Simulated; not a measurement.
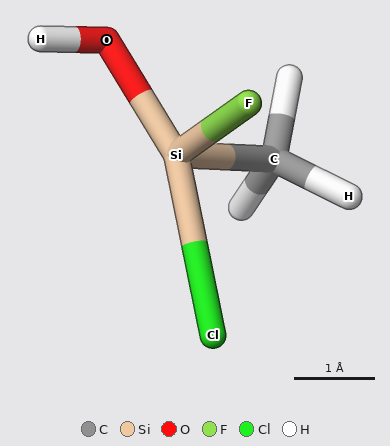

Fig. 1: The structure as given in the input (stick view, seen at a tilt).

**Run report: CH4ClFOSi (charge −1), single-point calculation**

CH4ClFOSi, charge −1, multiplicity 2, computed with PBE/def2-SVP, UKS.

The geometry was optimised with PBE0/def2-SVP.

### Input
```yaml
crystal:
  periodic: [false, false, false]
  atoms:
    - symbol: C
      position_ang: [-1.054556, -0.148902, 0.384854]
    - symbol: Si
      position_ang: [0.656941, 0.296122, -0.313739]
    - symbol: O
      position_ang: [1.077465, -1.306282, -0.885120]
    - symbol: F
      position_ang: [1.625363, 0.378870, 1.042780]
    - symbol: Cl
      position_ang: [0.173470, 2.636734, -0.310903]
    - symbol: H
      position_ang: [-1.834427, -0.024160, -0.384120]
    - symbol: H
      position_ang: [-1.301288, 0.520830, 1.222122]
    - symbol: H
      position_ang: [-1.065364, -1.198130, 0.725912]
    - symbol: H
      position_ang: [1.811095, -1.201582, -1.498987]
basis:
  gaussian:
    orbitals: def2-SVP
total_charge: -1
magnetization:
  spin_polarized: true
  initial_magnetization: 1
hamiltonian:
  xc: pbe
```

Run as:
```bash
dft run molecule.yaml --threads 1 --pin off --max-ram 3480MiB --events-out events.jsonl --progress --plain --runs-dir runs
```

### Output
```
Functional definition: PBE
  name "PBE"
  parameter kappa = 0.804
  parameter beta = 0.06672455060314922
  exchange = pbe_x(kappa = kappa, mu = beta*pi^2/3)
  correlation = pbe_c(beta = beta)
1072 factors; their error is unknown
mean field evaluation 1: about -26237.4205 eV, gradient 3.8e1 eV
mean field evaluation 2: about -26218.4481 eV, gradient 7.5e1 eV
mean field evaluation 4: about -26243.7957 eV, gradient 3.8e0 eV
mean field evaluation 8: about -26243.7961 eV, gradient 1.2e-1 eV
mean field evaluation 16: about -26243.7962 eV, gradient 5.8e-5 eV
mean field -26243.79620698 eV, -964.4417219226 hartree, gradient 5.8e-5 eV, S^2 0.751730; 0 other end points of the search recorded, 0 dependent functions left out
reference -26243.79623850 eV, -964.4417230810 hartree; 30, 29 occupied and 68, 69 virtual orbitals, 1072 factors
Total energy: -26243.79623850 eV, -964.4417230810 hartree
```

### Results in brief

- outcome: converged
- total energy: −964.441723 hartree
- basis functions: 98
- ⟨S²⟩: 0.752
- SCF solution under orbital rotations: stable
- hardware: 1 thread of Intel Xeon @ 2.50GHz (Skylake/Cascade Lake), 32 GiB of memory available, shared host
- wall time: 3.9 s
- peak memory: 0.17 GiB
